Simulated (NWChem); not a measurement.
# Run report: GaNH5Cl, energy and gradient calculation

- system: GaNH5Cl, SMILES [NH3+][GaH2-][Cl]
- method: PBE0/def2-SVP, RKS (NWChem 7.3.0)

The geometry comes from this level: GFN2-xTB.

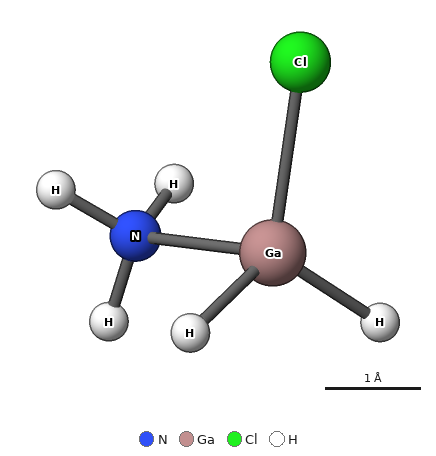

*The input geometry (ball-and-stick view, seen at a tilt). Sticks mark near contacts.*

Bond lengths as drawn: Cl–Ga 2.08 Å, Ga–H 1.55 Å, Ga–N 2.20 Å and H–N 1.02 Å.

Summary:

```json
{"quantity": "outcome", "value": "converged"}
{"quantity": "total energy", "value": "−2441.975945 hartree"}
{"quantity": "basis functions", "value": "89"}
{"quantity": "largest force", "value": "2.103 eV/Å"}
{"quantity": "HOMO", "value": "−7.23 eV"}
{"quantity": "LUMO", "value": "0.24 eV"}
{"quantity": "dipole moment", "value": "5.68 D"}
{"quantity": "hardware", "value": "1 thread of AMD EPYC (Zen 5), 16 GiB of memory available, shared host"}
{"quantity": "wall time", "value": "18 s"}
{"quantity": "peak memory", "value": "0.14 GiB"}
```

Input:
```python
from ase import Atoms
from ase.calculators.nwchem import NWChem

molecule = Atoms(['N', 'Ga', 'Cl', 'H', 'H', 'H', 'H', 'H'], positions=[
    [-0.742650, 0.702950, -0.310670],
    [0.693760, -0.846270, 0.301920],
    [2.315930, 0.340840, 0.834660],
    [-0.923310, 1.339700, 0.465250],
    [-1.633080, 0.315970, -0.618140],
    [-0.352710, 1.251610, -1.077040],
    [0.778080, -1.617670, -1.041550],
    [-0.136030, -1.487120, 1.445580],
])

calc = NWChem(
    label='work',
    theory='dft',
    memory='2200 mb',
    basis='def2-SVP',
    basispar='spherical bse',
    dft={'xc': 'pbe0', 'mult': '1', 'grid': 'xfine', 'convergence': 'energy 1e-08', 'iterations': '100', 'mulliken': None},
)
molecule.calc = calc

forces = molecule.get_forces()
print(f"energy = {molecule.get_potential_energy():.6f} eV")
print("forces (eV/A):")
for s, f in zip(molecule.symbols, forces):
    print(f"{s:2s} {f[0]:10.5f} {f[1]:10.5f} {f[2]:10.5f}")
print("dipole (e A):", molecule.get_dipole_moment().round(4))
```

File work.nwi:
```
title "work"

permanent_dir work

scratch_dir work

start work

geometry units angstrom nocenter noautosym noautoz
  N  -7.4265000000000003e-01 7.0294999999999996e-01 -3.1067000000000000e-01
  Ga 6.9376000000000004e-01 -8.4626999999999997e-01 3.0192000000000002e-01
  Cl 2.3159299999999998e+00 3.4083999999999998e-01 8.3465999999999996e-01
  H  -9.2330999999999996e-01 1.3396999999999999e+00 4.6525000000000000e-01
  H  -1.6330800000000001e+00 3.1596999999999997e-01 -6.1814000000000002e-01
  H  -3.5271000000000002e-01 1.2516099999999999e+00 -1.0770400000000000e+00
  H  7.7807999999999999e-01 -1.6176699999999999e+00 -1.0415500000000000e+00
  H  -1.3603000000000001e-01 -1.4871200000000000e+00 1.4455800000000001e+00
end

memory 2200 mb

basis spherical bse noprint
   * library def2-SVP
end

dft
  xc pbe0
  mult 1
  grid xfine
  convergence energy 1e-08
  iterations 100
  mulliken
end

task dft gradient
```

Command:
```bash
export ASE_NWCHEM_COMMAND="nwchem PREFIX.nwi > PREFIX.nwo"
python run.py
```

The program's output:
```
energy = -66449.550097 eV
forces (eV/A):
N     0.36227   -0.09739    0.13102
Ga   -1.76542   -0.97681   -0.59475
Cl    1.48034    1.18770    0.48141
H    -0.02293    0.01964   -0.00792
H    -0.03564   -0.04772   -0.01028
H    -0.02746    0.01975   -0.00684
H     0.15164   -0.07482   -0.39806
H    -0.14280   -0.03034    0.40541
dipole (e A): [-0.9419  0.6068 -0.3798]
```

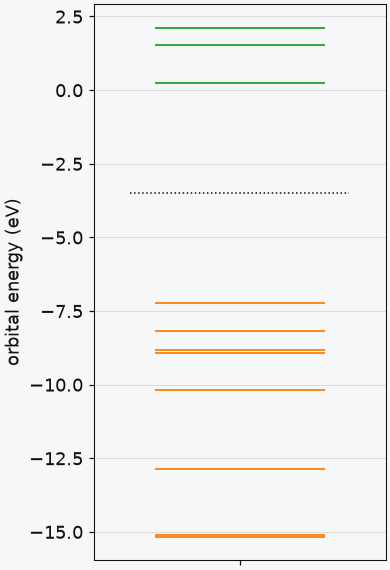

*Orbital energies near the frontier; the dotted line parts filled from empty levels, and levels within 0.02 eV of each other stand side by side.*

Highest filled −7.23 eV, lowest empty 0.24 eV, 7.47 eV apart.
